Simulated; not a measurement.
# CH4AlBCl (SMILES B[CH2][Al+][Cl]) (charge +1): what the fields show

```xyz
8

C    -0.7380    1.3159   -1.3724
Al    0.2858    1.6924   -2.9191
B    -0.8341   -0.2412   -1.1553
Cl    1.3761    2.1192   -4.5701
H    -1.7094    1.8060   -1.5881
H    -0.1964    1.8567   -0.5699
H     0.0139   -0.7931   -0.5065
H    -1.7225   -0.8506   -1.6881
```

Geometry: r2SCAN-D4/def2-SVP.

Theory: isolated molecule in a Gaussian basis; Kohn-Sham density functional theory, functional PBE0.

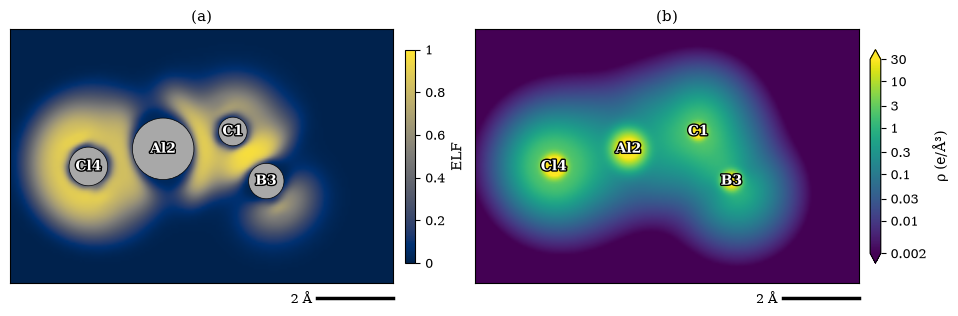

Figure 1. (a) electron localisation function; (b) electron density on the plane of atoms Al2, C1 and B3. Grey discs cover the atomic cores in the ELF map.

**Describe what can be read from this map.**

The section cuts through C, Al, B and Cl sites.
C–B (1.58 Å): the density is about 1.4 e/Å³ at the midpoint; the ELF peaks at about 0.95 between the atoms; a shared electron pair.
C–Al (1.89 Å): ρ is about 0.72 e/Å³ halfway; the ELF peaks at about 0.90 between the atoms: a polar covalent bond.
Al–Cl (2.02 Å): ρ is about 0.85 e/Å³ halfway; the ELF peaks at about 0.85 in the valence shell of Cl, 0.9 Å from its nucleus, and is about 0.80 at the midpoint.
The ELF also peaks beside Cl4, away from the bonds: lone-pair regions.

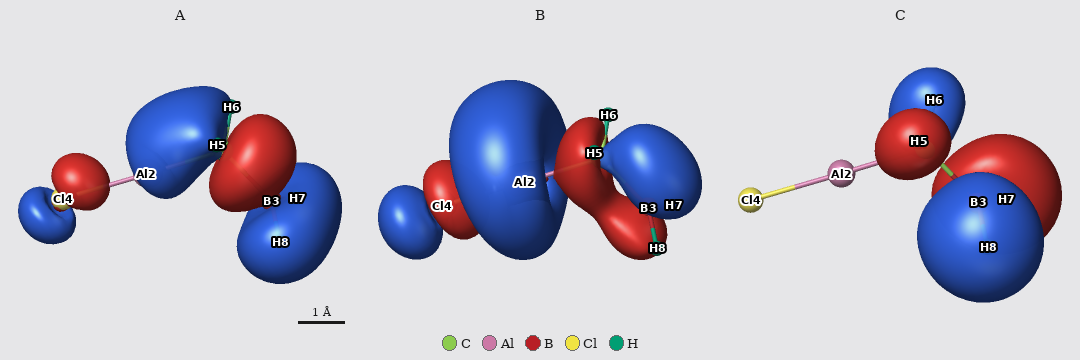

Figure 2. Three frontier orbitals at ±0.08 Å⁻³ᐟ² (red and blue are the two phases), in no order.

**Which picture is the HOMO−1, the HOMO and the LUMO?**

A is the HOMO−1 (−14.76 eV). Its weight (Hirshfeld) is mainly on C1 (about 30 %), B3 (about 30 %), H7 (about 10 %), H8 (about 10 %) and Al2 (about 10 %). C is the HOMO (−13.98 eV). By Hirshfeld shares it lies mainly on B3 (about 40 %), H8 (about 25 %), H7 (about 25 %) and C1 (about 5 %). B is the LUMO (−7.62 eV). Its weight (Hirshfeld) is mainly on Al2 (about 55 %), Cl4 (about 15 %), C1 (about 15 %) and B3 (about 10 %).

**What is the HOMO–LUMO gap?**

6.36 eV between the orbital energies.

Time and hardware: the run behind this (8 atoms in its input) took 5.4 s (wall time) on 2 threads of Intel Xeon Platinum 8259CL (Skylake/Cascade Lake). The command was `dft run input.yaml --threads 2 --pin off --max-ram 4350MiB --events-out events.jsonl --progress --plain --runs-dir runs`. The host was shared, so the time is rough. The program was a development build.
